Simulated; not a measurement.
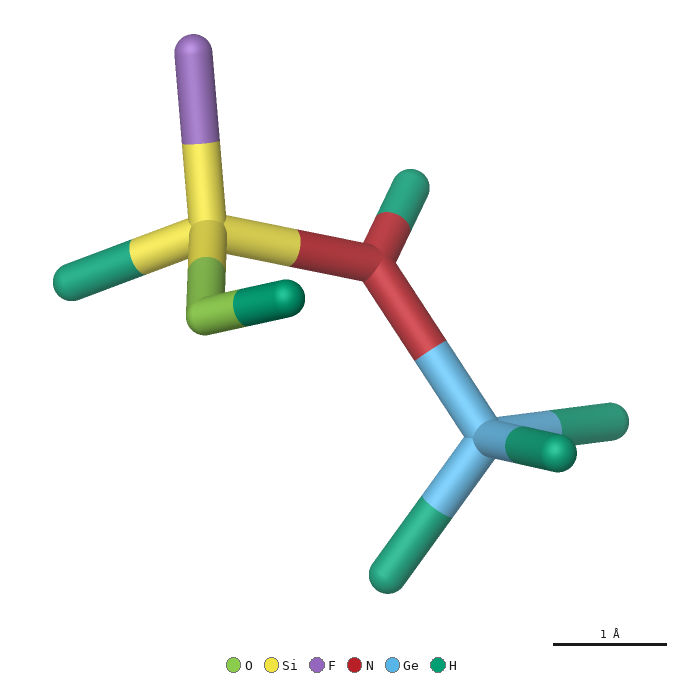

The structure as it stands in the input.

Input:

```yaml
crystal:
  periodic: [false, false, false]
  atoms:
    - {symbol: O, position_ang: [0.501572, 0.843105, 1.802263]}
    - {symbol: Si, position_ang: [0.428087, -0.682477, 1.230471]}
    - {symbol: F, position_ang: [-0.429992, -1.642008, 2.175650]}
    - {symbol: N, position_ang: [-0.321788, -0.693968, -0.292768]}
    - {symbol: Ge, position_ang: [-0.220851, 0.611515, -1.592772]}
    - {symbol: H, position_ang: [-0.311527, 1.350293, 1.840289]}
    - {symbol: H, position_ang: [1.815455, -1.175070, 1.284678]}
    - {symbol: H, position_ang: [-0.784681, -1.541201, -0.584786]}
    - {symbol: H, position_ang: [-1.002348, 1.858318, -1.140444]}
    - {symbol: H, position_ang: [-0.854347, 0.017805, -2.858729]}
    - {symbol: H, position_ang: [1.245919, 0.996688, -1.843151]}
basis:
  gaussian: {orbitals: "6-31G*"}
hamiltonian: {xc: {name: r2SCAN}}
md: {timestep: 0.5 fs, n_steps: 30, ensemble: nvt_langevin, temperature: 500, initial_velocities: maxwell_boltzmann, friction: 0.01, seed: 466}
```

Command:

```sh
dft run in.yaml --threads 2 --pin off --events-out ev --progress --plain --max-ram 31744MiB --backend cpu
```

Output (its end):

```
mean field -70738.48992636 eV, -2599.5915565232 hartree, gradient 1.1e-5 eV, S^2 0.000000; 1 other end points of the search recorded, 0 dependent functions left out
the calculation of the forces begins
reference -70738.48994021 eV, -2599.5915570321 hartree; 38, 38 occupied and 73, 73 virtual orbitals, 1280 factors
md step    30: t =    15.00 fs  T =   306.7 K  F+E_penalty+E_count = -70738.48992636 eV  E_kin = 0.436122 eV  (29 SCF iters)
Total energy: -70738.48994021 eV, -2599.5915570321 hartree
Atom 0 at     0.498029     0.836159     1.774116 Å, force    -1.032683     2.201372    -0.658001 eV/Å
Atom 1 at     0.452371    -0.688739     1.208464 Å, force    -1.638060    -0.631600     0.551456 eV/Å
Atom 2 at    -0.516791    -1.531764     2.227198 Å, force     0.817214     0.008969    -0.495490 eV/Å
Atom 3 at    -0.415684    -0.755654    -0.293317 Å, force     0.782801     0.950220    -0.192230 eV/Å
Atom 4 at    -0.207311     0.613679    -1.584359 Å, force     0.439353    -0.413555     0.546527 eV/Å
Atom 5 at    -0.225626     1.499877     1.524835 Å, force     1.320788    -1.537550     0.534927 eV/Å
Atom 6 at     1.850799    -1.151423     1.347711 Å, force    -0.120655    -0.219365    -0.141798 eV/Å
Atom 7 at    -0.597642    -1.654756    -0.721221 Å, force    -0.080512    -0.175679    -0.006774 eV/Å
Atom 8 at    -0.778865     1.933294    -1.055591 Å, force     0.028703     0.066530     0.191076 eV/Å
Atom 9 at    -0.985699     0.220425    -2.803412 Å, force    -0.466562    -0.302695    -0.521632 eV/Å
Atom 10 at     1.261720     0.800729    -2.044221 Å, force    -0.050385     0.053352     0.191939 eV/Å
Dipole moment:    -0.052601     0.122556    -0.575012 e Å
```

The run converged.

The run behind this (11 atoms in its input) took 1.7 min on 2 threads of AMD EPYC 7R13. The host was shared with other jobs. The program was a development build.
